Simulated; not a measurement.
# Unstable phonons of PbO

PbO in the cubic space group Pm3̄m; a = 3.126 Å. Frequencies computed with LDA by linear response on a 4 × 4 × 4 mesh of wavevectors (a plane-wave cutoff of 980 eV and 8 × 8 × 8 k-points), at the computed lattice constants.

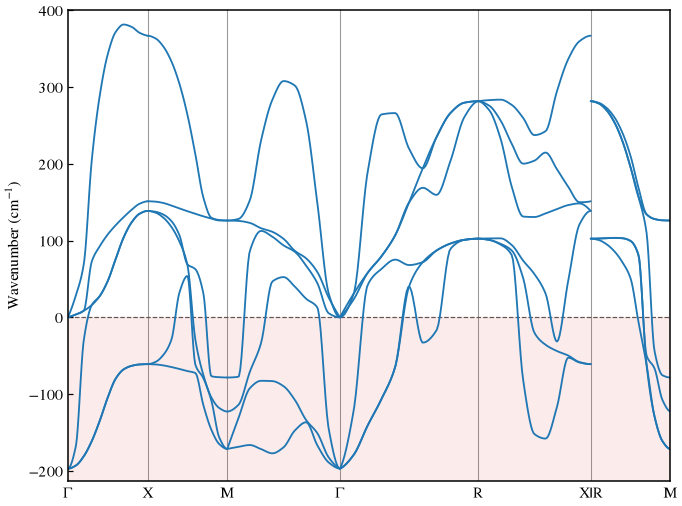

Imaginary frequencies are drawn below zero, as usual. Four branches dip below zero; the softest mode has 197i cm⁻¹, at Γ. In the harmonic approximation the energy therefore falls when the atoms are displaced along that mode, so this structure of PbO isn't a minimum of the energy with LDA. Interpolated over the whole Brillouin zone, roughly 31 % of the modes are imaginary. The long-range electric field of polar modes is left out; with it some of the branches near Γ would rise. Vibrations at finite temperature, which this calculation leaves out, can still hold such a structure together.

The structure was drawn up for calculations; no measured crystal of this kind stands behind it.

Measured cost: 1.8 min on 4 threads of Intel Xeon Platinum 8488C (Sapphire Rapids), shared host (DFPT phonons, LDA, PbO, 2 atoms, k-mesh 8×8×8, cutoff 979.6 eV, q-mesh 4×4×4).
